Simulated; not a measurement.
## What other settings do to the phonons of Pd(100) slab, 3 layers

Which inputs matter for the phonons of Pd(100) slab, 3 layers, and which break the run?

Program: an electronic-structure code. Level of theory: DFT PBEsol, scalar-relativistic, plane waves, PAW; PAW set soft_1. Results are calculated unless marked as measured.

## Step 1: Starting point

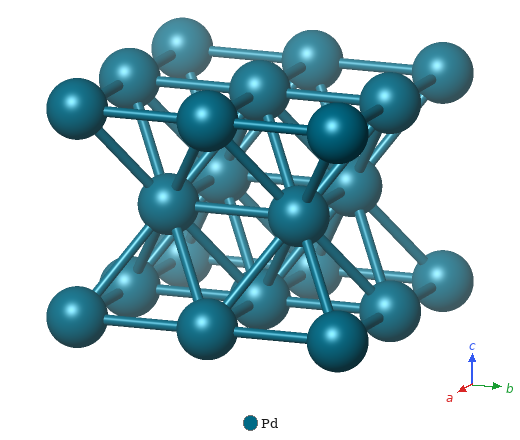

The cell as given, from a free direction (palladium blue). 2×2×1 cells are drawn. Some periodic images of atoms are drawn too.

The cell holds 3 atoms: 3 Pd. Cell: a = 2.638 Å, b = 2.638 Å, c = 31.580 Å, α = 90.0°, β = 90.0°, γ = 90.0°. It derives from Pd. Vacuum lies along c.

## Step 2: Zone-centre response

The cell comes from relaxations at this level that are not shown. The zone centre comes first: it holds the modes that light can see, as far as symmetry allows. No field response is asked, since the mesh shows no gap.

input.yaml

```yaml
crystal:
  lattice:
    - [1.8656451159, 1.8656451159, 0.0]
    - [-1.8656451159, 1.8656451159, 0.0]
    - [0.0, 0.0, 31.58000692]
  atoms:
    - { symbol: Pd, position: [0.0, 0.0, 0.2037319418] }
    - { symbol: Pd, position: [0.5, 0.5, 0.2674160275] }
    - { symbol: Pd, position: [0.0, 0.0, 0.3311001132] }
  periodic: [true, true, false]
kpoints:
  mp_grid: { grid: [16, 16, 1] }
hamiltonian:
  xc: pbesol
  pseudopotentials: { kind: paw, paw: { folder: soft_1 }, xc_functional: pbe }
scf:
  occupations: { method: methfessel_paxton, width: 0.2 }
output:
  eigenvalues: true
phonons:
  method: dfpt
```

The run is started by

```bash
$ dft run input.yaml --threads 4 --pin off --max-ram 16384MiB --backend cpu --events-out ev --progress --plain --runs-dir out
```

Numbers of over 12 decimals in the logs are rounded to 6 here.

What it wrote:

```text
Warning: crystal.symmetry: narrowed to the stabiliser of the run's FFT grids — unitary ops 16 → 8. A phonons.method: dfpt run fills in the rows of the dynamical matrix that it does not solve by its symmetry operations, which is exact only for operations that map its FFT grids onto themselves: filled in by any other, the frequencies could depend on the order in which like atoms are typed, or, by more than the grids' own error, on where the crystal sits among the grids' points. Excluded: 8 operations. The run can therefore solve more perturbations, solve them on more k-points, or both, and cost more. [rest of the remark cut]
Engine: dft, aarch64-unknown-linux-gnu
Pseudopotentials: kind: paw
Pseudopotential: Pd, paw, valence charge 18, recommended cutoff 420 eV (normal), soft_1/Pd.paw
Functional definition: PBEsol
  exchange = pbesol_x
  correlation = pbesol_c
Crystal: 3 atoms, lattice volume = 219.837 Å³
Basis set: ecut = 420 eV, 4317 PW (Γ), exchange–correlation on 36×36×432 points (8 copies of the dense FFT grid, shifted against one another)
Bands: 33, of which v1, the nominal top of the filled ones, is band 27 counted from 1 (26 counted from 0)
Symmetry: 16 space group operations
k-points: 73 of 256 (irreducible under 2 space group operations, time reversal used)
Non-local potential: Pd, projectors of the file, l = 0: 2, l = 1: 2, l = 2: 2, l = 3: 1
PAW form: soft (Blöchl's): semilocal exchange-correlation on the pseudo side does not see the compensation charge
PAW frozen core: Pd, regenerated for the run's functional, and the local potential with it (the file was generated under x = pbe(κ = 0.804, μ = 0.219515), c = pbe(β = 0.066725))
PAW one-centre angular grid: Pd, 590 points (default); XC on 64 Gauss nodes
Initial density: superposition of atomic densities (neutral atoms: chi_scale 0, normalization atom)
Initial wavefunctions: pseudopotential atomic-orbital guess
Functional: x = pbesol(κ = 0.804, μ = 0.123457), c = pbesol(β = 0.046)
SCF iter   1: F=—  HF=-20721.787961 eV  |F-HF|=—  |Δ(HF+E_count)|=         —  Δρ=7.87e-2  dr2=1.66e1  ethr=3.10e-3  ⟨swp⟩=14.3  Hψ=17204  notcnv=0
preconditioner: auto → LDOS  [metal: Δε(μ)=0.003 eV  Ē_g=6.436 eV  σ=0.200 eV  W_gap=0.01  n_scr=20 (ndim 8)  ℏωp=13.7 eV  f_vac=0.759  D(μ)=5.19/eV (n_scr^D=20)  β→1.0]
SCF iter   2: F=—  HF=-20723.278882 eV  |F-HF|=—  |Δ(HF+E_count)|=    1.49e0  S|Δr|=    0.00e0  Δρ=9.62e-2  dr2=1.72e1  ethr=3.10e-3  ⟨swp⟩=4.7  Hψ=8177  notcnv=0  defer=39
SCF iter   3: F=—  HF=-20718.458544 eV  |F-HF|=—  |Δ(HF+E_count)|=    4.82e0  S|Δr|=    0.00e0  Δρ=1.53e-2  dr2=4.13e-1  ethr=3.10e-3  ⟨swp⟩=3.4  Hψ=6542  notcnv=0  defer=64
SCF iter   4: F=—  HF=-20718.399993 eV  |F-HF|=—  |Δ(HF+E_count)|=   5.86e-2  S|Δr|=    0.00e0  Δρ=2.89e-3  dr2=1.23e-1  ethr=7.64e-4  ⟨swp⟩=3.4  Hψ=6313  notcnv=0  defer=48
SCF iter   5: F=—  HF=-20718.393800 eV  |F-HF|=—  |Δ(HF+E_count)|=   6.19e-3  S|Δr|=    0.00e0  Δρ=1.96e-3  dr2=2.52e-2  ethr=2.27e-4  ⟨swp⟩=2.2  Hψ=3832  notcnv=0  defer=48
SCF iter   6: F=—  HF=-20718.393475 eV  |F-HF|=—  |Δ(HF+E_count)|=   3.25e-4  S|Δr|=    0.00e0  Δρ=9.81e-4  dr2=4.55e-3  ethr=4.67e-5  ⟨swp⟩=2.2  Hψ=3527  notcnv=0  defer=48
SCF iter   7: F=—  HF=-20718.393372 eV  |F-HF|=—  |Δ(HF+E_count)|=   1.03e-4  S|Δr|=    0.00e0  Δρ=3.76e-4  dr2=2.73e-4  ethr=8.43e-6  ⟨swp⟩=2.7  Hψ=3830  notcnv=0  defer=48
SCF iter   8: F=—  HF=-20718.393417 eV  |F-HF|=—  |Δ(HF+E_count)|=   4.46e-5  S|Δr|=    0.00e0  Δρ=1.26e-4  dr2=3.24e-5  ethr=5.06e-7  ⟨swp⟩=3.4  Hψ=5316  notcnv=0  defer=48
SCF iter   9: F=—  HF=-20718.393416 eV  |F-HF|=—  |Δ(HF+E_count)|=   4.43e-7  S|Δr|=    0.00e0  Δρ=3.85e-5  dr2=2.41e-6  ethr=6.01e-8  ⟨swp⟩=3.4  Hψ=4764  notcnv=0  defer=48
SCF iter  10: F=—  HF=-20718.393546 eV  |F-HF|=—  |Δ(HF+E_count)|=   1.30e-4  S|Δr|=    0.00e0  Δρ=5.90e-6  dr2=8.55e-8  ethr=4.46e-9  ⟨swp⟩=3.3  Hψ=5563  notcnv=0  defer=48
SCF iter  11: F=—  HF=-20718.393547 eV  |F-HF|=—  |Δ(HF+E_count)|=   4.75e-8  S|Δr|=    0.00e0  Δρ=1.95e-6  dr2=1.74e-8  ethr=1.58e-10  ⟨swp⟩=4.2  Hψ=6248  notcnv=0  defer=48
SCF iter  12: F=—  HF=-20718.393547 eV  |F-HF|=—  |Δ(HF+E_count)|=   2.57e-8  S|Δr|=    0.00e0  Δρ=5.61e-7  dr2=6.62e-10  ethr=3.22e-11  ⟨swp⟩=3.1  Hψ=4481  notcnv=0  defer=48
SCF iter  13: F=—  HF=-20718.393547 eV  |F-HF|=—  |Δ(HF+E_count)|=   4.83e-9  S|Δr|=    0.00e0  Δρ=1.51e-7  dr2=1.13e-10  ethr=1.23e-12  ⟨swp⟩=3.8  Hψ=6105  notcnv=0  defer=48
SCF iter  14: F=-20718.393547 eV  HF=-20718.393547 eV  |F-HF|=2.55e-11  |Δ(HF+E_count)|=  7.53e-10  S|Δr|=    0.00e0  Δρ=2.42e-8  dr2=1.82e-12  ethr=1.00e-12  ⟨swp⟩=23.7  Hψ=23392  notcnv=0
SCF 1 converged in 14 iterations: F = -20718.393547 eV  dr2 = 1.82e-12
  greatest PAW one-centre occupation: 0.999 electrons in one spin orbital (limit 2), on the Pd atom at site 2 (counted from 0), in its partial waves of l = 0
DFPT response loops at Γ: preconditioner auto → none (partly filled bands, converged f_vac=0.753); β = 0.50; Broyden in place of MSR1
SCF converged after 14 iterations
Stability not checked: this state was not tested for a lower state beside it, because cold or Methfessel-Paxton smearing, or corrected tetrahedra, fill the levels in a way that the test cannot read (fill_not_monotonic; see scf.lower_state_search)
Free energy (F): -20718.393547 eV
Harris-Foulkes:  -20718.393547 eV  (|F-HF|=2.55e-11)
Internal energy: -20718.391163 eV  (E = F + TS)
E sigma→0 (E₀):  -20718.392951 eV
Entropy (-TS):   -0.002384 eV (-0.795 meV/atom)
Fermi energy:    -5.286495 eV
Step filling:    the computed levels leave a gap of 0.0309 eV = 0.2 smearing widths at the electron count; against every level under it full and every level over it empty, smearing changes F+E_penalty+E_count by +6.041 meV and its σ→0 estimate by +6.637 meV
--- Per-component energies (eV) ---
  E_band       = -1754.115086
  E_kinetic    = 1347.155285
  E_local      = -231219.915454  (includes V_loc(G=0)·N_el)
  E_nonlocal   = 1119.318827
  E_hartree    = 114401.903321
  E_xc         = -411.676763
  E_vxc        = -522.332175  (∫ρ·V_xc dr)
  E_paw        = -11236.916939  (= ΣΔE_a)
  E_vpaw       = -1282.148985  (= ΣTr[D̂ρ^β])
  E_aug_tail   = 0.000647  (compensation charges beyond the density's cutoff)
  E_ewald      = 105280.832337
  E_core_change = 0.907576  (= ΣΔE_core)
  E_smearing   = -0.002384  (= −TS)
  E_closure    = 0.000000  (closes the sum)
  Σ components = -20718.393547   (vs F -20718.393547, Δ=0.00e0)
--- Band table (eV; the first three rows and the last of 73) ---
  k-point 0: bands = [... 23 lower, -6.1556, -5.8723, -5.3787, -5.1728, -5.1728, -5.1480, -5.0238, -3.2416, ... 2 higher]
  k-point 1: bands = [... 23 lower, -6.2367, -5.8482, -5.4797, -5.4308, -5.2051, -5.1328, -4.7697, -2.8929, ... 2 higher]
  k-point 2: bands = [... 23 lower, -6.4272, -5.8369, -5.8229, -5.6794, -5.3427, -5.1015, -4.2518, -2.1574, ... 2 higher]
  k-point 72: bands = [... 23 lower, -5.4689, -4.5620, -4.2973, -4.2968, 0.0366, 0.0366, 3.0986, 3.0986, ... 2 higher]
--- Phonons (Γ-DFPT): 6 representative perturbations + reference, on 73 of 256 k-points (Σ response iterations 37) ---
  ASR residual: 3.475e-5 → 0.000e0 eV/Å²; symmetrization residual: 2.703e-5 eV/Å²
  The last average, over the group as it would stand without the narrowing to the FFT grids, took up to 4.110e-6 eV/Å² of the zone centre's force constants
  ASR residual per site (eV/Å²): 2.66e-5 3.38e-5 3.47e-5
  Γ frequencies (cm⁻¹): 0.00 0.00 0.00 68.96 68.96 123.19 133.74 133.74 206.44
  non-analytic LO–TO correction: not included (Born effective charges unavailable; polar crystals: no LO–TO splitting at Γ)
```

Wall time 2.4 min (4 threads of Arm Neoverse V1, shared host); peak memory 1.5 GiB.

This step gave:

- gap on the k-mesh: 0 eV
- sum-rule residual before enforcement: 3.47e-5 eV/Å²
- point group: 4/mmm
- area per atom: 2.32 Å²
- highest optical mode at the zone centre (no LO-TO term): 206.4 cm⁻¹
- lowest optical zone-centre mode: 68.96 cm⁻¹

Patterns of degenerate modes are one choice out of their space. Modes at Γ:

| mode | frequency (cm⁻¹) | symmetry |
| --- | --- | --- |
| 1 | 0.0 | acoustic |
| 2 | 0.0 | acoustic |
| 3 | 0.0 | acoustic |
| 4 | 69.0 | Eg |
| 5 | 69.0 | Eg |
| 6 | 123.2 | A1g |
| 7 | 133.7 | Eu |
| 8 | 133.7 | Eu |
| 9 | 206.4 | A2u |

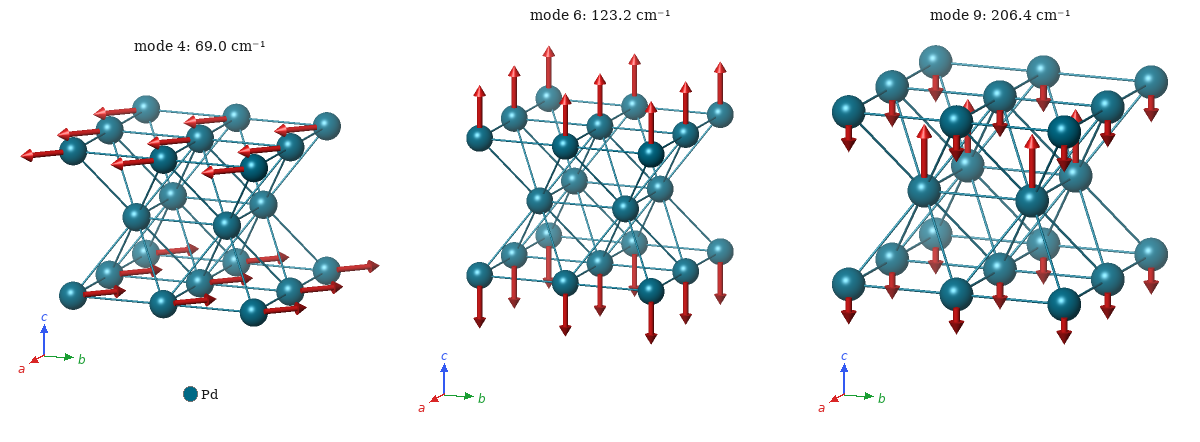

Displacement patterns of modes 4, 6 and 9 at Γ; arrows are exaggerated. 2×2×1 cells are drawn. Some periodic images of atoms are drawn too.

Before it was imposed, the acoustic sum rule was missed by 3.5e-5 eV/Å². Small misses are needed for a sound result but don't prove that mesh and cutoff are converged. The lowest optical mode is real, 69.0 cm⁻¹.

## Step 3: Response at finite wavevector

Stability and thermal properties need the whole zone. Linear response on a 4×4×1 q mesh gives force constants as far as a supercell of that size would.

input.yaml, as its differences from that of step 2:

```diff
@@ -21 +21,6 @@
   method: dfpt
+  qmesh: [4, 4, 1]
+  temperatures: { t_max: 1000, t_step: 50 }
+  qpath:
+    path: [[0.0, 0.0, 0.0], [0.0, 0.5, 0.0], [0.5, 0.5, 0.0], [0.0, 0.0, 0.0]]
+    npoints: 10
```

What it wrote:

```text
[...]
Crystal: 3 atoms, lattice volume = 219.837 Å³
Basis set: ecut = 420 eV, 4317 PW (Γ), exchange–correlation on 36×36×432 points (8 copies of the dense FFT grid, shifted against one another)
Bands: 33, of which v1, the nominal top of the filled ones, is band 27 counted from 1 (26 counted from 0)
Symmetry: 16 space group operations
k-points: 45 of 256 (irreducible under 8 space group operations)
[...]
SCF iter   1: F=—  HF=-20721.788012 eV  |F-HF|=—  |Δ(HF+E_count)|=         —  Δρ=7.87e-2  dr2=1.66e1  ethr=3.10e-3  ⟨swp⟩=14.7  Hψ=10761  notcnv=0
[...]
SCF iter  14: F=-20718.393547 eV  HF=-20718.393547 eV  |F-HF|=2.36e-10  |Δ(HF+E_count)|=  7.46e-10  S|Δr|=    0.00e0  Δρ=1.99e-8  dr2=1.61e-12  ethr=1.00e-12  ⟨swp⟩=24.3  Hψ=14472  notcnv=0
SCF 1 converged in 14 iterations: F = -20718.393547 eV  dr2 = 1.61e-12
[...]
phonons: the bands overlap, so this run is a metal and interpolates without the dipole-dipole term. If the crystal is really an insulator or semiconductor, its LO-TO splitting is missing
NSCF: frozen V_eff on 45 k-points
[...]
DFPT response loops at q = (0, 0, 0) (fractional): preconditioner auto → none (partly filled bands, converged f_vac=0.753); β = 0.50; Broyden in place of MSR1
[...]
SCF converged after 14 iterations
[...]
Free energy (F): -20718.393547 eV
[...]
Internal energy: -20718.391163 eV  (E = F + TS)
E sigma→0 (E₀):  -20718.392951 eV
Entropy (-TS):   -0.002384 eV (-0.795 meV/atom)
Fermi energy:    -5.286494 eV
[...]
--- Band table (eV; the first three rows and the last of 45) ---
  k-point 0: bands = [... 23 lower, -6.1556, -5.8723, -5.3787, -5.1728, -5.1728, -5.1480, -5.0238, -3.2416, ... 2 higher]
  k-point 1: bands = [... 23 lower, -6.2367, -5.8482, -5.4797, -5.4308, -5.2051, -5.1328, -4.7697, -2.8929, ... 2 higher]
  k-point 2: bands = [... 23 lower, -6.4272, -5.8369, -5.8229, -5.6794, -5.3427, -5.1015, -4.2518, -2.1574, ... 2 higher]
  k-point 44: bands = [... 23 lower, -5.4689, -4.5620, -4.2973, -4.2968, 0.0366, 0.0366, 3.0986, 3.0986, ... 2 higher]
--- Phonons (Γ-DFPT): 6 representative perturbations + reference (Σ response iterations 34) ---
  ASR residual: 4.274e-5 → 0.000e0 eV/Å²; symmetrization residual: 2.033e-5 eV/Å²
[...]
ASR residual per site (eV/Å²): 3.13e-5 1.31e-5 4.27e-5
  Γ frequencies (cm⁻¹): 0.00 0.00 0.00 68.96 68.96 123.19 133.74 133.74 206.44
--- Phonons (arbitrary-q DFPT): 6 irreducible q on the 4×4×1 mesh ---
  q = [0.0000, 0.0000, 0.0000] (star 1, of the zone-centre solve; hermiticity 3.66e-6, symmetrization 1.39e-12, taken by the last average 5.10e-7): -0.00 -0.00 0.00 68.96 68.96 123.19 133.74 133.74 206.44
  q = [0.0000, 0.2500, 0.0000] (star 4, 6 solved perturbations in 1200 linear systems a pass and spin channel, the states on 256 of 256 k-point pairs; hermiticity 4.80e-6, symmetrization 1.33e-9, taken by the last average 9.64e-7): 25.03 56.77 70.22 90.45 122.77 129.42 149.23 195.95 200.20
[...]
q = [0.2500, 0.2500, 0.0000] (star 4, 9 solved perturbations on 136 of 256 k-point pairs; hermiticity 4.88e-6, symmetrization 1.54e-9, taken by the last average 4.62e-7): 78.42 87.02 122.83 130.23 143.11 144.18 182.43 189.22 193.01
[...]
sum rule: each row above includes the acoustic sum rule's correction from the zone centre's row sums; it moved no ω² by more than (0.33 cm⁻¹)²
  mesh force constants: q→R imaginary residual 1.72e-18; ASR residual 4.274e-5 → 0.000e0 eV/Å²; symmetrization residual 3.553e-15 eV/Å²
  interpolated dispersion: 31 rows × 9 modes
  density of states and harmonic sums: on the 24×24×1 q-mesh, interpolated from the force constants of a 4×4×1 supercell (no non-analytic term)
  largest difference from the sums on the solved wave vectors: F 4.84e-2 eV, S 6.41e-5 and C_V 1.57e-5 eV/K
  zero-point energy: 0.076287 eV/cell   skipped modes (ω ≤ 0): 3   left out of the sums: 5.79e-4 of the cell's modes: C_V's classical limit lies that fraction below 3 k_B per atom; for a crystal, a wire or a layer, F and S can be off by more, and a phonons.interpolated_qmesh denser along its periods is the remedy for the sampling
```

It took 23 min on 4 threads; peak memory 3.5 GiB; 90 min of CPU time.

This step gave:

* sum-rule residual before enforcement: 4.27e-5 eV/Å²
* lowest frequency on the path: 0 cm⁻¹
* highest frequency on the path or at a solved wavevector: 243.8 cm⁻¹
* mean frequency: 136.8 cm⁻¹
* lowest mode on the q mesh (acoustic modes at Γ apart): 25.03 cm⁻¹
* zero-point energy per atom: 25.43 meV
* heat capacity at 300 K: 23.93 J/(mol atoms K)
* vibrational entropy at 300 K: 38.61 J/(mol atoms K)

Frequencies (cm⁻¹) solved at each irreducible wavevector; negative means imaginary. Frequencies by wavevector, by row:

| q in reciprocal lattice units | star | mode 1 | mode 2 | mode 3 | mode 4 | mode 5 | mode 6 | mode 7 | mode 8 | mode 9 |
| --- | --- | --- | --- | --- | --- | --- | --- | --- | --- | --- |
| 0 0 0 | 1 | 0 | 0 | 0 | 69 | 69 | 123.2 | 133.7 | 133.7 | 206.4 |
| 0 0.25 0 | 4 | 25 | 56.8 | 70.2 | 90.5 | 122.8 | 129.4 | 149.2 | 195.9 | 200.2 |
| 0 -0.5 0 | 2 | 57.9 | 71.1 | 97.4 | 102.6 | 106.7 | 126 | 194.5 | 217.5 | 243.8 |
| 0.25 0.25 0 | 4 | 78.4 | 87 | 122.8 | 130.2 | 143.1 | 144.2 | 182.4 | 189.2 | 193 |
| 0.25 -0.5 0 | 4 | 83.8 | 111.9 | 131.9 | 132.7 | 142.4 | 160.4 | 201.8 | 207.6 | 239.7 |
| -0.5 -0.5 0 | 1 | 63.9 | 105.4 | 147.5 | 179.6 | 179.6 | 190.2 | 190.2 | 233.5 | 233.5 |

Symmetry leaves 6 wavevectors to solve. The lowest mode among them, the acoustic zeros apart, lies at q = (0, 0.25, 0) and is real, 25.0 cm⁻¹.

(Part 1 of 2 ends here.)

[Logs are printed without paths, hosts, clocks, repeated set-up lines and the standing remarks that a program may print on its own settings, such as how far it seeks lower states.]

[Hosts, paths, dates, database ids (printed as entryN), source tags and the programs' standing remarks are cut or masked in the printed files.]
